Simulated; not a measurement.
**EuF2 (MoSi2 type): the equilibrium volume**

At what volume is EuF2 (MoSi2 type) free of pressure? The cell was built by placing the elements on the sites of a structure type; the runs don't test whether it is the stable form.

Program: an electronic-structure code. Level of theory: DFT PBE+U (U_eff = 6 eV on Eu 4f), scalar-relativistic, plane waves, PAW. These are calculated values, not measurements.

3 further runs of the same task are left out: 3 that didn't finish. Runs told in other sessions of the task aren't counted.

### Step 1. Starting point

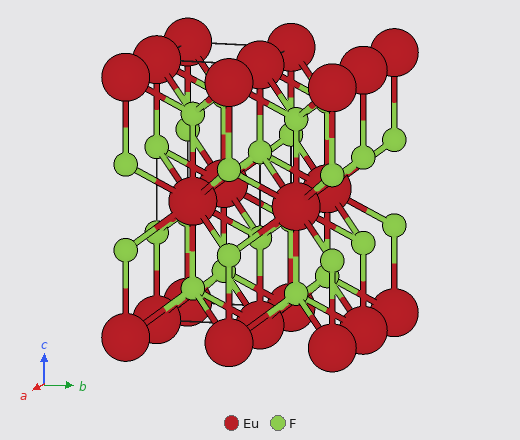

The starting structure, seen slightly off an axis (europium red, fluorine green). 2×2×1 cells are drawn. Atoms on the faces are drawn again on the opposite ones. The cell drawn here is the conventional one.

Structure file:

```cif
data_structure
_symmetry_space_group_name_H-M 'P 1'
_symmetry_Int_Tables_number 1
_cell_length_a 4.5810
_cell_length_b 4.5810
_cell_length_c 4.5810
_cell_angle_alpha 138.565
_cell_angle_beta 138.565
_cell_angle_gamma 60.039
_cell_volume 41.67
loop_
_atom_site_label
_atom_site_type_symbol
_atom_site_fract_x
_atom_site_fract_y
_atom_site_fract_z
_atom_site_occupancy
Eu1 Eu 0.00000 0.00000 0.00000 1
F1 F 0.33530 0.33530 0.00000 1
F2 F 0.66470 0.66470 0.00000 1
```

Starting moments: Eu 7.00 μB.

### Step 2. A coarse mesh, to find the state of the open shells

The input, input.yaml:

```yaml
crystal:
  lattice:
    - [-1.6206009838, 1.6206009838, 3.966489646]
    - [1.6206009838, -1.6206009838, 3.966489646]
    - [1.6206009838, 1.6206009838, -3.966489646]
  atoms:
    - { symbol: Eu, position: [0.0, 0.0, 0.0], spin: 7.0 }
    - { symbol: F, position: [0.3353, 0.3353, 0.0] }
    - { symbol: F, position: [0.6647, 0.6647, 0.0] }
basis:
  ecutwfc: 420
  ecutrho_ratio: 4
kpoints:
  mp_grid: { grid: [6, 6, 6] }
hamiltonian:
  xc: pbe
  hubbard: { sites: [{ species: Eu, l: f, u_eff: 6.0 }] }
scf:
  occupations: { method: gaussian, width: 0.05 }
output:
  forces: true
  stress: true
  eigenvalues: true
  populations: true
  hubbard: { sites: [{ species: Eu, l: f }] }
magnetization:
  spin_polarized: true
```

The run is started by

```console
$ dft run input.yaml --threads 2 --pin off --max-ram 2662MiB --backend cpu --events-out ev --progress --plain --runs-dir out
```

Output:

```text
Warning: RAYON_NUM_THREADS=2 ignored (pool sized by the plan → 2); use --threads N
Eu: projections on atomic orbitals take those of the free atom [Kr 4d10] 4f7 5s2 5p6 5d0 6s2, of charge +0.00 (hamiltonian.pseudopotentials.projection_atoms); the dataset's partial waves leave at most 1.0e-3 of an orbital's norm unspanned inside its sphere
F: projections on atomic orbitals take those of the free atom [He] 2s2 2p5, of charge +0.00 (hamiltonian.pseudopotentials.projection_atoms); the dataset's partial waves leave at most 1.6e-8 of an orbital's norm unspanned inside its sphere
Engine: dft, aarch64-unknown-linux-gnu
Pseudopotentials: kind: paw
Pseudopotential: Eu, paw, valence charge 17, recommended cutoff 420 eV (normal), Eu.paw
Pseudopotential: F, paw, valence charge 7, recommended cutoff 420 eV (normal), F.paw
Functional definition: PBE
  parameter kappa = 0.804
  parameter beta = 0.06672455060314922
  exchange = pbe_x(kappa = kappa, mu = beta*pi^2/3)
  correlation = pbe_c(beta = beta)
Crystal: 3 atoms, lattice volume = 41.670 Å³
Basis set: ecut = 420 eV, 849 PW (Γ), exchange–correlation on 64×64×64 points (8 copies of the dense FFT grid, shifted against one another)
Bands: 27, of which v1, the nominal top of the filled ones, is band 16 counted from 1 (15 counted from 0)
Symmetry: 16 space group operations
Space group: I4/mmm (ITA 139), of the structure as read, at distance tolerance 3.5e-5 Å
Magnetic group: BNS 139.531 (UNI 1191), of the structure as read, at distance tolerance 3.5e-5 Å
k-points: 30 of 216
Non-local potential: Eu, projectors of the file, l = 0: 3, l = 1: 2, l = 2: 2, l = 3: 3
Non-local potential: F, projectors of the file, l = 0: 2, l = 1: 2, l = 2: 1
PAW form: soft (Blöchl's): semilocal exchange-correlation on the pseudo side does not see the compensation charge
PAW one-centre angular grid: Eu, 590 points (default); XC on 64 Gauss nodes
PAW one-centre angular grid: F, 110 points (default); XC on 64 Gauss nodes
Initial density: superposition of atomic densities (chi_scale 0.1, normalization cell)
Initial wavefunctions: pseudopotential atomic-orbital guess
Functional: x = pbe(κ = 0.804, μ = 0.2195149727645171), c = pbe(β = 0.06672455060314922)
SCF iter   1: F=—  HF=-10386.188148 eV  |F-HF|=—  |Δ(HF+E_count)|=         —  Δρ=7.50e-2 (↑7.50e-2 ↓5.78e-2)  dr2=4.13e0  dr2_m=5.17e-1  M=7.000 μB ∫|m|=7.038 μB  β_m=0.30  ethr=3.10e-3  ⟨swp⟩=5.8  Hψ=6940  notcnv=0  defer=11
preconditioner: auto → Kerker (q_TF=auto, 2.597 Å⁻¹)  [metal: Δε(μ)=0.023 eV  Ē_g=18.353 eV  σ=0.050 eV  W_gap=0.25  n_scr=10 (ndim 8)  ℏωp=31.0 eV  f_vac=0.000  D(μ)=0.48/eV (n_scr^D=0)]
spin=Collinear: Kerker preconditioning applied to the charge; magnetization (m = ρ↑ − ρ↓) channel mixes plain (no charge-response kernel on spin).
SCF iter   2: F=—  HF=-10386.315098 eV  |F-HF|=—  |Δ(HF+E_count)|=   1.27e-1  Δρ=4.56e-2 (↑4.56e-2 ↓3.27e-2)  dr2=1.35e0  dr2_m=2.40e-1  M=7.000 μB ∫|m|=7.057 μB  β_m=0.48  ethr=3.10e-3  ⟨swp⟩=3.0  Hψ=3502  notcnv=0
preconditioner: auto → none  [insulator: Δε(μ)=0.443 eV  Ē_g=18.038 eV  σ=0.050 eV  W_gap=0.86  n_scr=10 (ndim 8)  ℏωp=31.0 eV  f_vac=0.000  D(μ)=0.03/eV (n_scr^D=0)  ε∞_Penn≈3.9]
SCF iter   3: F=—  HF=-10387.340086 eV  |F-HF|=—  |Δ(HF+E_count)|=    1.02e0  Δρ=1.70e-2 (↑1.70e-2 ↓9.23e-3)  dr2=1.12e-1  dr2_m=2.76e-2  M=7.000 μB ∫|m|=7.086 μB  β_m=0.71  ethr=3.10e-3  ⟨swp⟩=2.8  Hψ=3335  notcnv=0
SCF iter   4: F=—  HF=-10387.664700 eV  |F-HF|=—  |Δ(HF+E_count)|=   3.25e-1  Δρ=4.62e-3 (↑4.62e-3 ↓2.49e-3)  dr2=1.56e-2  dr2_m=9.20e-4  M=7.000 μB ∫|m|=7.084 μB  β_m=0.64  ethr=3.61e-4  ⟨swp⟩=2.8  Hψ=3793  notcnv=0
SCF iter   5: F=—  HF=-10387.660822 eV  |F-HF|=—  |Δ(HF+E_count)|=   3.88e-3  Δρ=1.56e-3 (↑1.56e-3 ↓1.46e-3)  dr2=2.11e-3  dr2_m=8.74e-5  M=7.000 μB ∫|m|=7.086 μB  β_m=0.55  ethr=5.02e-5  ⟨swp⟩=3.0  Hψ=3649  notcnv=0
SCF iter   6: F=—  HF=-10387.660680 eV  |F-HF|=—  |Δ(HF+E_count)|=   1.42e-4  Δρ=3.34e-4 (↑3.34e-4 ↓3.14e-4)  dr2=6.54e-5  dr2_m=1.84e-6  M=7.000 μB ∫|m|=7.085 μB  β_m=0.72  ethr=6.80e-6  ⟨swp⟩=2.1  Hψ=2965  notcnv=0
SCF iter   7: F=—  HF=-10387.660721 eV  |F-HF|=—  |Δ(HF+E_count)|=   4.13e-5  Δρ=9.16e-5 (↑9.16e-5 ↓5.46e-5)  dr2=3.61e-6  dr2_m=6.71e-7  M=7.000 μB ∫|m|=7.085 μB  β_m=0.73  ethr=2.11e-7  ⟨swp⟩=2.4  Hψ=2437  notcnv=0
Initial density: handed on by an earlier stage of this run
iter 1 solved again at ethr=1.25e-8 eV; its pass at ethr=3.23e-6 eV (dr2=3.89e-6 eV) is discarded
SCF iter   1: F=—  HF=-10387.660728 eV  |F-HF|=—  |Δ(HF+E_count)|=         —  Δρ=6.74e-5 (↑6.74e-5 ↓5.61e-5)  dr2=2.89e-6  dr2_m=1.97e-7  M=7.000 μB ∫|m|=7.085 μB  ethr=1.25e-8  ⟨swp⟩=2.5  Hψ=12815  notcnv=0
iteration 1: the SCF starts in the orbital order of the open f shells that the search before it chose, by its bands or by converging an SCF in each of two, with that order's moments; no other order was found more than 0.2 meV higher (one found slightly lower counts as degenerate)
preconditioner: auto → none  [insulator: Δε(μ)=1.758 eV  Ē_g=17.799 eV  σ=0.050 eV  W_gap=1.00  n_scr=10 (ndim 8)  ℏωp=31.0 eV  f_vac=0.009  D(μ)=0.00/eV (n_scr^D=0)  ε∞_Penn≈4.0]
SCF iter   2: F=—  HF=-10387.660731 eV  |F-HF|=—  |Δ(HF+E_count)|=   3.72e-6  Δρ=1.81e-5 (↑1.81e-5 ↓1.63e-5)  dr2=2.29e-7  dr2_m=2.31e-8  M=7.000 μB ∫|m|=7.084 μB  β_m=0.30  ethr=9.33e-9  ⟨swp⟩=2.0  Hψ=2550  notcnv=0
iter 3 met the thresholds in force, and the SCF goes on: an eigenvalue changes by 0.27 meV, over its tolerance of 0.07 meV (output.eigenvalues, Limitations)
SCF iter   3: F=-10387.660731 eV  HF=-10387.660731 eV  |F-HF|=2.07e-9  |Δ(HF+E_count)|=   9.38e-8  Δρ=6.94e-6 (↑5.98e-6 ↓6.94e-6)  dr2=3.27e-8  dr2_m=5.04e-9  M=7.000 μB ∫|m|=7.084 μB  β_m=0.36  ethr=3.23e-10  ⟨swp⟩=6.0  Hψ=6664  notcnv=0
SCF iter   4: F=-10387.660731 eV  HF=-10387.660731 eV  |F-HF|=7.48e-9  |Δ(HF+E_count)|=   4.55e-9  Δρ=3.15e-6 (↑3.15e-6 ↓3.12e-6)  dr2=5.00e-9  dr2_m=2.00e-9  M=7.000 μB ∫|m|=7.084 μB  ethr=1.05e-10  ⟨swp⟩=2.0  Hψ=4564  notcnv=0
SCF 1 converged in 4 iterations: F = -10387.660731 eV  dr2 = 5.00e-9
SCF converged after 11 iterations (7 of them in the search for the orbital order of the open f shells)
an eigenvalue changed by more than its tolerance at an iteration that met the thresholds in force, so the SCF went on 1 time: the last check found none over its tolerance
Magnetization: 7.0000 μB (19.0000 up, 12.0000 down)
Absolute magnetization: 7.0844 μB (∫|ρ↑−ρ↓|, with the PAW one-centre terms)
Spin contamination: 0.0063 ħ² per cell (⟨S²⟩ above its minimum at these occupations)
Per-site moments (μB) at R_I (Å): [(6.816411667584029, 1.0882339919661086), (-0.011321073129792988, 1.07791339374873), (-0.011321073129793373, 1.07791339374873)]
Free energy (F): -10387.660731 eV
Harris-Foulkes:  -10387.660731 eV  (|F-HF|=7.48e-9)
Internal energy: -10387.660731 eV  (E = F + TS)
E sigma→0 (E₀):  -10387.660731 eV
Fermi energy:    11.212275 eV
--- Per-component energies (eV) ---
  E_band       = 10.013345
  E_kinetic    = 763.627909
  E_local      = -2589.338710  (includes V_loc(G=0)·N_el)
  E_nonlocal   = 631.133617
  E_hartree    = 997.698714
  E_xc         = -337.229979
  E_vxc        = -408.024652  (∫ρ·V_xc dr)
  E_hubbard    = 0.119879  (on-site DFT+U / exact-exchange correction)
  E_vhub       = -20.758082  (the Hubbard potential's part of the band-sum identity)
  E_paw        = -6794.637471  (= ΣΔE_a)
  E_vpaw       = -362.026872  (= ΣTr[D̂ρ^β])
  E_aug_tail   = 0.004141  (compensation charges beyond the density's cutoff)
  E_ewald      = -3059.038832
  E_smearing   = -0.000000  (= −TS)
  E_closure    = 0.000000  (closes the sum)
  Σ components = -10387.660731   (vs F -10387.660731, Δ=0.00e0)
--- Forces (eV/Å), atoms counted from 1 ---
  atom   1  Eu     0.00000000     0.00000000     0.00000000
  atom   2  F      0.00000000     0.00000000     1.02150903
  atom   3  F     -0.00000000     0.00000000    -1.02150903
  max |Σ_I F_I| component: 1.95e-18 eV/Å
--- Stress (GPa, compression-positive) ---
        9.360084       0.000000       0.000000
        0.000000       9.360084      -0.000000
       -0.000000       0.000000      -9.239542
  P = ⅓ Tr σ = 3.1602 GPa (31.602 kbar)
--- Band table (eV; the first three rows and the last of 60) ---
  k-point 0 ↑: bands = ["-28.7531", "-12.2244", "-11.4607", "-7.3321", "-7.1558", "-7.1558", "4.9929", "6.3470", "6.3470", "7.4018", "7.4018", "7.7613", "9.7724", "10.0470", "10.0470", "10.0702", "10.0932", "10.2452", "10.2452", "12.3283", "14.0485", "17.0581", "19.0640", "19.0823", "19.0823", "23.1428", "24.7125"]
  k-point 1 ↑: bands = ["-28.6954", "-12.2337", "-11.4686", "-7.4401", "-7.3535", "-7.2739", "5.2354", "5.9712", "6.6521", "6.6804", "7.3984", "7.6824", "9.9194", "9.9648", "10.0340", "10.0911", "10.1090", "10.1254", "10.1916", "13.9303", "15.6271", "17.0353", "17.5397", "18.2428", "18.5675", "25.1851", "26.3223"]
  k-point 2 ↑: bands = ["-28.5806", "-12.0677", "-11.5626", "-7.9703", "-7.8016", "-7.2402", "4.9995", "5.3355", "6.4765", "6.8944", "7.4347", "7.5381", "9.8990", "9.9033", "10.0699", "10.0979", "10.1163", "10.1320", "10.3348", "15.8145", "16.4592", "17.4794", "17.5539", "18.4002", "19.7454", "25.4024", "27.1486"]
  k-point 29 ↓: bands = ["-25.6222", "-12.2991", "-11.6389", "-4.7663", "-4.7663", "-4.6136", "5.9117", "6.6317", "6.6317", "6.8396", "7.5043", "7.5043", "13.0854", "15.2026", "19.5002", "19.8509", "19.9700", "19.9700", "20.2766", "20.4951", "20.4951", "20.6160", "20.8228", "20.9227", "20.9733", "20.9733", "27.1773"]
Occupation matrices written to <dir>
--- Löwdin populations: 3 sites ---
  site symbol       q [e]    m [muB]
     0     Eu     16.1628     7.0277
     1      F      7.3957    -0.0162
     2      F      7.3957    -0.0162
  spilling = 0.001473 (of n_electrons = 31.000000)
--- Occupation matrices: 1 shell (run DFT+U table (all-electron-ortho-atomic); ε = 2.81e-4) ---
  Eu0 f_4F: site group D4h (4/mmm)
  Eu0 f_4F up     Tr n = 6.9796  λ = 0.992 0.992 0.998 0.999 0.999 0.999 0.999  [2× x(x2-3y2) 0.36 Eu(1.00) | 2× z3 0.50 A2u(0.50) | xyz 1.00 B1u(1.00) | 2× xz2 0.36 Eu(1.00)]
  Eu0 f_4F dn     Tr n = 0.0197  λ = 0.002 0.002 0.002 0.003 0.003 0.004 0.005  [3× z(x2-y2) 0.33 Eu(0.67) | 2× x(x2-3y2) 0.50 Eu(1.00) | z3 1.00 A2u(1.00) | xyz 1.00 B1u(1.00)]
  Tr n, λ and their labels are of the run-group-symmetrised matrices; stabiliser: 16 of 32 elements of G0×{1,Θ} (closed), max defect 2.8e-15 at τ = 6.0e-5
```

It took 7.1 s on 2 threads of Arm Neoverse V2, shared host; peak memory 0.38 GiB.

In short: volume 13.890 Å³/atom, pressure 3.16 GPa, gap on the mesh 1.75 eV, spin moments in the atoms' spheres Eu 6.82 μB.

### Step 3. The same volume on a finer mesh

input.yaml: that of step 2 with these lines changed.

```diff
@@ -13,3 +13,3 @@
 kpoints:
-  mp_grid: { grid: [6, 6, 6] }
+  mp_grid: { grid: [10, 10, 10] }
 hamiltonian:
@@ -19,2 +19,3 @@
   occupations: { method: gaussian, width: 0.05 }
+  lower_state_search: "off"
 output:
@@ -27 +28,7 @@
   spin_polarized: true
+checkpoint:
+  read: start.run
+  write: ck
+  compress: false
+  write_wavefunctions: false
+  write_every: 100000
```

start.run holds the state that an earlier run reached from these same starting moments.

The run is started by

```console
$ dft run input.yaml --threads 2 --pin off --max-ram 2662MiB --backend cpu --events-out ev --progress --plain --runs-dir out
```

Output:

```text
Warning: RAYON_NUM_THREADS=2 ignored (pool sized by the plan → 2); use --threads N
Eu: projections on atomic orbitals take those of the free atom [Kr 4d10] 4f7 5s2 5p6 5d0 6s2, of charge +0.00 (hamiltonian.pseudopotentials.projection_atoms); the dataset's partial waves leave at most 1.0e-3 of an orbital's norm unspanned inside its sphere
F: projections on atomic orbitals take those of the free atom [He] 2s2 2p5, of charge +0.00 (hamiltonian.pseudopotentials.projection_atoms); the dataset's partial waves leave at most 1.6e-8 of an orbital's norm unspanned inside its sphere
[... 9 set-up lines as earlier in the session ...]
scf.n_extra_bands: the run solves 27 bands and not the automatic 23, as the state that it takes up was solved on those
Crystal: 3 atoms, lattice volume = 41.670 Å³
Basis set: ecut = 420 eV, 849 PW (Γ), exchange–correlation on 64×64×64 points (8 copies of the dense FFT grid, shifted against one another)
Bands: 27, of which v1, the nominal top of the filled ones, is band 16 counted from 1 (15 counted from 0)
[... 2 set-up lines as earlier in the session ...]
Magnetic group: BNS 139.531 (UNI 1191), of the structure as read, at distance tolerance 3.5e-5 Å
k-points: 102 of 1000
[... 5 set-up lines as earlier in the session ...]
Initial density: read from a saved state, or passed on in memory by an earlier SCF of this step, an earlier step, the calling program or the single point that the run made first
Starting moments: Σ|m| = 7 μB on 1 of 3 sites; this step starts from the density that it was given
[... 2 set-up lines as earlier in the session ...]
iter 1 solved again at ethr=8.82e-9 eV; its pass at ethr=3.10e-3 eV (dr2=2.74e-6 eV) is discarded
SCF iter   1: F=—  HF=-10387.660929 eV  |F-HF|=—  |Δ(HF+E_count)|=         —  Δρ=3.01e-5 (↑3.01e-5 ↓4.51e-6)  dr2=2.53e-7  dr2_m=8.63e-8  M=7.000 μB ∫|m|=7.084 μB  β_m=0.30  ethr=8.82e-9  ⟨swp⟩=4.2  Hψ=43473  notcnv=0
preconditioner: auto → none  [insulator: Δε(μ)=1.752 eV  Ē_g=17.791 eV  σ=0.050 eV  W_gap=1.00  n_scr=10 (ndim 8)  ℏωp=31.0 eV  f_vac=0.009  D(μ)=0.00/eV (n_scr^D=0)  ε∞_Penn≈4.0]
SCF iter   2: F=-10387.660929 eV  HF=-10387.660929 eV  |F-HF|=5.31e-8  |Δ(HF+E_count)|=   1.25e-7  Δρ=1.23e-5 (↑1.23e-5 ↓4.39e-6)  dr2=2.57e-8  dr2_m=1.83e-8  M=7.000 μB ∫|m|=7.084 μB  ethr=3.23e-10  ⟨swp⟩=5.4  Hψ=22739  notcnv=0
SCF 1 converged in 2 iterations: F = -10387.660929 eV  dr2 = 2.57e-8
SCF converged after 2 iterations
Magnetization: 7.0000 μB (19.0000 up, 12.0000 down)
Absolute magnetization: 7.0844 μB (∫|ρ↑−ρ↓|, with the PAW one-centre terms)
Spin contamination: 0.0063 ħ² per cell (⟨S²⟩ above its minimum at these occupations)
Per-site moments (μB) at R_I (Å): [(6.816316542702419, 1.0882339919661086), (-0.011321248509498085, 1.07791339374873), (-0.011321248509497742, 1.07791339374873)]
Free energy (F): -10387.660929 eV
Harris-Foulkes:  -10387.660929 eV  (|F-HF|=5.31e-8)
Internal energy: -10387.660929 eV  (E = F + TS)
E sigma→0 (E₀):  -10387.660929 eV
Fermi energy:    11.211474 eV
--- Per-component energies (eV) ---
  E_band       = 10.005906
  E_kinetic    = 763.627185
  E_local      = -2589.318470  (includes V_loc(G=0)·N_el)
  E_nonlocal   = 631.123364
  E_hartree    = 997.683745
  E_xc         = -337.231169
  E_vxc        = -408.026188  (∫ρ·V_xc dr)
  E_hubbard    = 0.120439  (on-site DFT+U / exact-exchange correction)
  E_vhub       = -20.757168  (the Hubbard potential's part of the band-sum identity)
  E_paw        = -6794.631331  (= ΣΔE_a)
  E_vpaw       = -362.021324  (= ΣTr[D̂ρ^β])
  E_aug_tail   = 0.004141  (compensation charges beyond the density's cutoff)
  E_ewald      = -3059.038832
  E_smearing   = -0.000000  (= −TS)
  E_closure    = -0.000000  (closes the sum)
  Σ components = -10387.660929   (vs F -10387.660929, Δ=0.00e0)
--- Forces (eV/Å), atoms counted from 1 ---
  atom   1  Eu     0.00000000     0.00000000    -0.00000000
  atom   2  F      0.00000000     0.00000000     1.02154640
  atom   3  F     -0.00000000    -0.00000000    -1.02154640
  max |Σ_I F_I| component: 4.44e-16 eV/Å
--- Stress (GPa, compression-positive) ---
        9.358540      -0.000000      -0.000000
       -0.000000       9.358540      -0.000000
        0.000000      -0.000000      -9.236347
  P = ⅓ Tr σ = 3.1602 GPa (31.602 kbar)
--- Band table (eV; the first three rows and the last of 204) ---
  k-point 0 ↑: bands = ["-28.7535", "-12.2244", "-11.4606", "-7.3324", "-7.1561", "-7.1561", "4.9930", "6.3470", "6.3470", "7.4018", "7.4018", "7.7613", "9.7716", "10.0462", "10.0462", "10.0694", "10.0923", "10.2446", "10.2446", "12.3281", "14.0484", "17.0580", "19.0638", "19.0821", "19.0821", "23.1428", "24.7125"]
  k-point 1 ↑: bands = ["-28.7313", "-12.2343", "-11.4603", "-7.3469", "-7.2664", "-7.1913", "5.1297", "6.1977", "6.4940", "7.0207", "7.3980", "7.7277", "9.8342", "10.0145", "10.0495", "10.0776", "10.1261", "10.1610", "10.1843", "12.9577", "14.7018", "17.1154", "18.3731", "18.6811", "18.7720", "24.0103", "25.4501"]
  k-point 2 ↑: bands = ["-28.6740", "-12.2225", "-11.4789", "-7.5454", "-7.3479", "-7.3425", "5.2197", "5.8397", "6.5574", "6.7630", "7.4021", "7.6607", "9.9415", "9.9623", "10.0032", "10.0930", "10.0985", "10.1151", "10.2326", "14.5373", "16.0967", "16.9508", "17.1573", "18.0414", "18.5920", "25.8144", "26.7167"]
  k-point 101 ↓: bands = ["-25.6226", "-12.2991", "-11.6388", "-4.7666", "-4.7666", "-4.6139", "5.9117", "6.6317", "6.6317", "6.8397", "7.5044", "7.5044", "13.0854", "15.2025", "19.5001", "19.8509", "19.9699", "19.9699", "20.2760", "20.4943", "20.4943", "20.6158", "20.8220", "20.9221", "20.9725", "20.9725", "27.1773"]
Occupation matrices written to <dir>
--- Löwdin populations: 3 sites ---
  site symbol       q [e]    m [muB]
     0     Eu     16.1637     7.0278
     1      F      7.3955    -0.0162
     2      F      7.3955    -0.0162
  spilling = 0.001461 (of n_electrons = 31.000000)
--- Occupation matrices: 1 shell (run DFT+U table (all-electron-ortho-atomic); ε = 1.34e-2) ---
  Eu0 f_4F: site group D4h (4/mmm)
  Eu0 f_4F up     Tr n = 6.9794  λ = 0.992 0.992 0.998 0.999 0.999 0.999 0.999  [7× z3 0.14 Eu(0.57)]
  Eu0 f_4F dn     Tr n = 0.0197  λ = 0.002 0.002 0.002 0.003 0.003 0.004 0.005  [7× z3 0.14 Eu(0.57)]
  Tr n, λ and their labels are of the run-group-symmetrised matrices; stabiliser: 16 of 32 elements of G0×{1,Θ} (closed), max defect 2.9e-15 at τ = 2.9e-3
```

Wall time 7.2 s (2 threads of Arm Neoverse V2, shared host); peak memory 0.52 GiB.

Read off: volume 13.890 Å³/atom, pressure 3.16 GPa, gap on the mesh 1.75 eV, spin moments in the atoms' spheres Eu 6.82 μB.

(Part 1 of 4 ends here.)
